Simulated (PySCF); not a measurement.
**M06-2X/def2-TZVPP run of MgNH3 (SMILES [NH2][MgH])**

Aim: the vertical singlet–triplet gap of MgNH3 at M06-2X/def2-TZVPP, from 2 runs. Input form: a Python script.

The results are computed with PySCF 2.14.0.

## Step 1: Starting point

MgNH3: 5 atoms, total charge 0, spin state singlet. SMILES: `[NH2][MgH]`. The shape is that of a PBE0-D4/def2-TZVP optimisation.

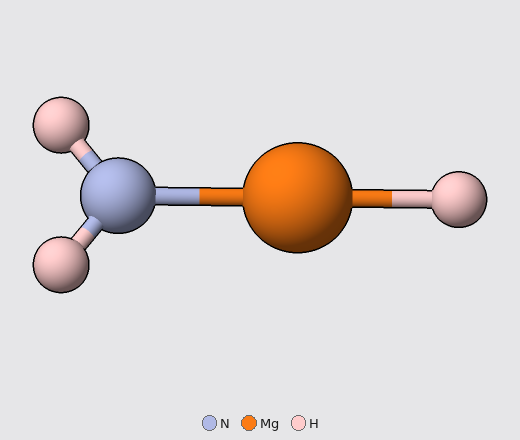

Viewed from a chosen angle; nitrogen light blue, magnesium orange, hydrogen pink.

## Step 2: The energy at M06-2X/def2-TZVPP

Input file mol.xyz:

```xyz
5
H3MgN
N     -0.186700    -0.836100     0.120700
Mg     0.247800     0.979200    -0.164300
H     -0.873300    -1.376600    -0.384500
H      0.223400    -1.451800     0.807300
H      0.638700     2.611700    -0.420500
```

Input file job.py:

```python
from pyscf import gto, dft

mol = gto.Mole()
mol.atom = 'mol.xyz'
mol.basis = 'def2-tzvpp'
mol.spin = 0
mol.max_memory = 1860
mol.verbose = 3
mol.build()

mf = dft.RKS(mol, xc='m06-2x')
mf.grids.level = 4
mf.conv_tol = 1e-10
mf.kernel()
if not mf.converged:
    mf = mf.newton().run(mf.mo_coeff, mf.mo_occ)

e_final = mf.e_tot
print('Final energy', e_final)
```

The run is started by

```bash
$ OMP_NUM_THREADS=1 python job.py
```

Log:

```text
converged SCF energy = -256.604892178124
Final energy -256.60489217812403
```

It took 17 s on 1 thread of Arm Neoverse V1, shared host; peak memory 0.58 GiB.

## Step 3: The triplet, same level

Input file run.py:

```python
from pyscf import gto, dft

mol = gto.Mole()
mol.atom = '''
N     -0.352812    -1.580000     0.228090
Mg     0.468274     1.850420    -0.310482
H     -1.650298    -2.601397    -0.726600
H      0.422165    -2.743504     1.525576
H      1.206968     4.935398    -0.794630
'''
mol.spin = 2
mol.max_memory = 1860
mol.basis = 'def2-tzvpp'
mol.verbose = 3
mol.unit = 'bohr'
mol.charge = 0
mol.build()

mf = dft.UKS(mol)
mf.xc = 'm06-2x'
mf.grids.level = 4
mf.conv_tol = 1e-10
mf.kernel()
if not mf.converged:
    mf = mf.newton().run(mf.mo_coeff, mf.mo_occ)

e_final = mf.e_tot
print('E = %.10f Eh' % e_final)
```

The run is started by

```bash
$ OMP_NUM_THREADS=1 python run.py
```

Log:

```text
WARN: HOMO -0.0665792889792058 >= LUMO -0.310507202707909

WARN: HOMO -0.124255042508494 >= LUMO -0.206203757376741

WARN: HOMO -0.132761513157099 >= LUMO -0.172934344284137

WARN: HOMO -0.13584703205364 >= LUMO -0.177622441357784

WARN: HOMO -0.135725695405618 >= LUMO -0.175217067307536

WARN: HOMO -0.136000019797429 >= LUMO -0.175129114286996

WARN: HOMO -0.136139334681594 >= LUMO -0.174847648396231

WARN: HOMO -0.136202532803772 >= LUMO -0.174712778379877

WARN: HOMO -0.13622214554249 >= LUMO -0.174687659118078

WARN: HOMO -0.136224352760394 >= LUMO -0.174677978294788

WARN: HOMO -0.13622646059634 >= LUMO -0.174675744683469

WARN: HOMO -0.136226807999563 >= LUMO -0.174675906553865

WARN: HOMO -0.136226960963619 >= LUMO -0.174676129890102

converged SCF energy = -256.447091854835  <S^2> = 2.0057815  2S+1 = 3.0038519
E = -256.4470918548 Eh
```

Run time: 43 s. Hardware: 1 thread of Arm Neoverse V1, shared host; peak memory 0.6 GiB.

## Step 4: What came out

At M06-2X/def2-TZVPP:

```
                                        quantity          value
                           singlet: total energy  -256.60489 Eh
                          singlet: dipole moment         0.69 D
                            singlet: HOMO energy       -7.73 eV
                            singlet: LUMO energy       -0.12 eV
                          singlet: HOMO–LUMO gap        7.62 eV
                           triplet: total energy  -256.44709 Eh
                          triplet: dipole moment         4.44 D
     triplet: HOMO energy (highest over α and β)       -3.71 eV
                                   triplet: ⟨S²⟩          2.006
vertical energy of the triplet above the singlet       4.294 eV
```

At this shape the triplet lies 4.29 eV (99 kcal/mol) above the singlet.
